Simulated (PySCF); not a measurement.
# CH$_{3}$FSi$_{2}$: what the fields show

```xyz
7

C     0.6393   -1.3507   -0.4759
F     2.6161   -1.5166    1.7163
Si    1.0831   -1.6861    1.2038
Si   -0.1325    0.1578    0.0021
H     0.5188   -2.7682    2.0451
H     0.3225   -0.3657    1.6957
H     0.7875   -1.8350   -1.4407
```

Geometry: PBE0-D3(BJ)/def2-SVP.

Computed with Gaussian-basis quantum chemistry of an isolated molecule with PySCF, energy and nuclear gradient, functional PBE0 in PySCF 2.14.0.

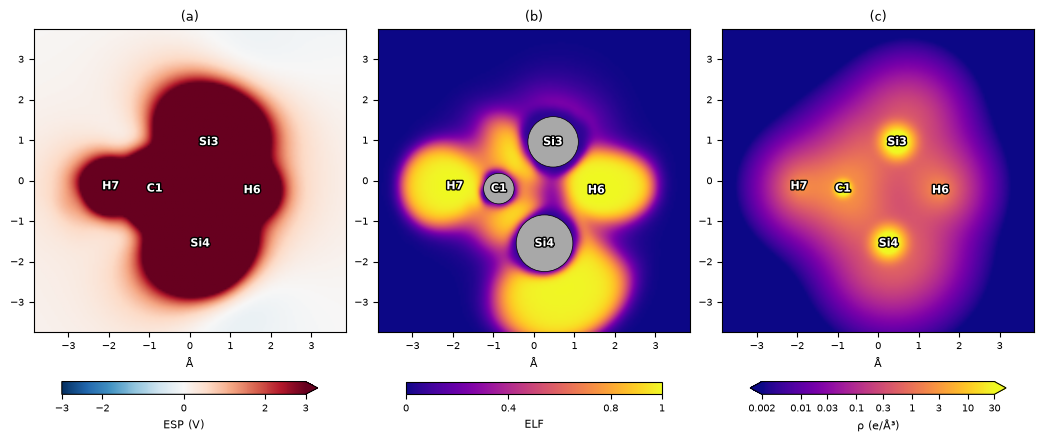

Figure 1. (a) molecular electrostatic potential; (b) electron localisation function; (c) total electron density on the plane of atoms C1, Si3 and H6. Grey discs cover the atomic cores in the ELF map.

Interpret the plot.

The plane passes through C, Si and H nuclei. C–Si (1.76 Å): ρ is about 1.1 e/Å³ halfway; the ELF peaks at about 0.90 between the atoms: a covalent bond. C–H (1.09 Å): ρ at the midpoint is about 2 e/Å³; the ELF climbs to about 1 towards the hydrogen, as it does in any bond to H (an ordinary covalent bond to hydrogen). The ELF also peaks beside Si4, away from the bonds: lone-pair regions. The potential has no marked negative region in this plane.

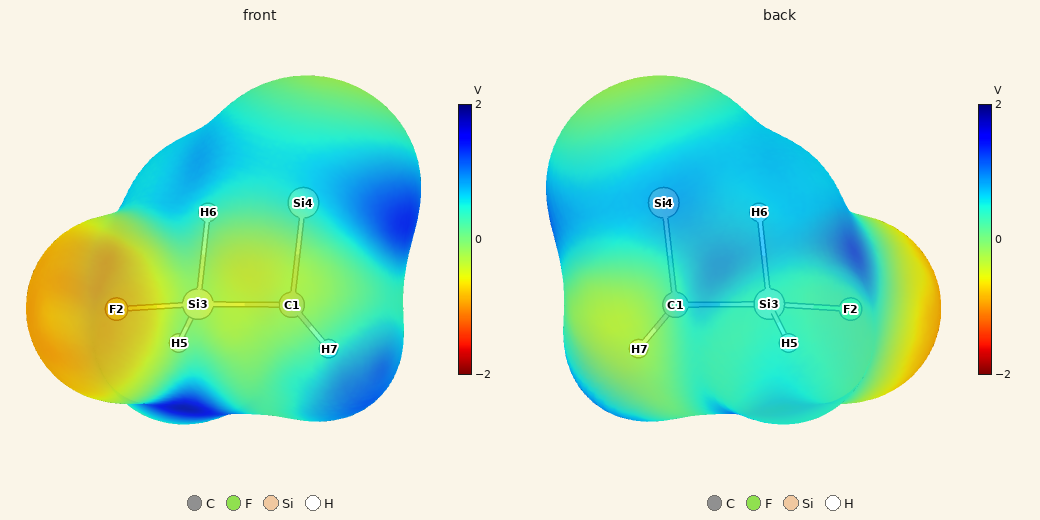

Figure 2. The electrostatic potential painted on the density surface at 0.002 e/bohr³, seen from the front and from behind; the colour scale runs from red (negative) to blue (positive).

Describe the electrostatic potential map.

The most negative region (about −1.0 V) lies over F2, the most positive (about +1.6 V) over Si3.

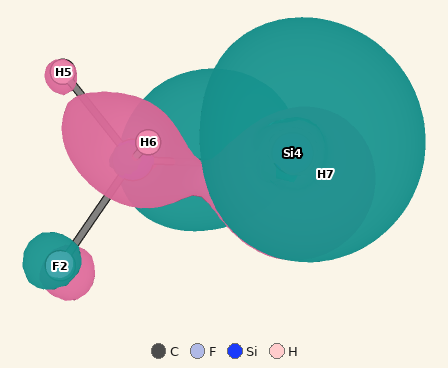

Figure 3. The HOMO at ±0.1 Å⁻³ᐟ² (teal and pink are the two phases), seen from one side.

Describe this orbital and give its energy.

Its weight (Hirshfeld) is mainly on Si4 (about 55 %), C1 (about 25 %) and Si3 (about 15 %). Its energy is −7.32 eV.

The PySCF run behind this (7 atoms in its input) needed 23 s of wall time on 2 threads of Arm Neoverse V2. The host was shared with other jobs, which can slow a run.
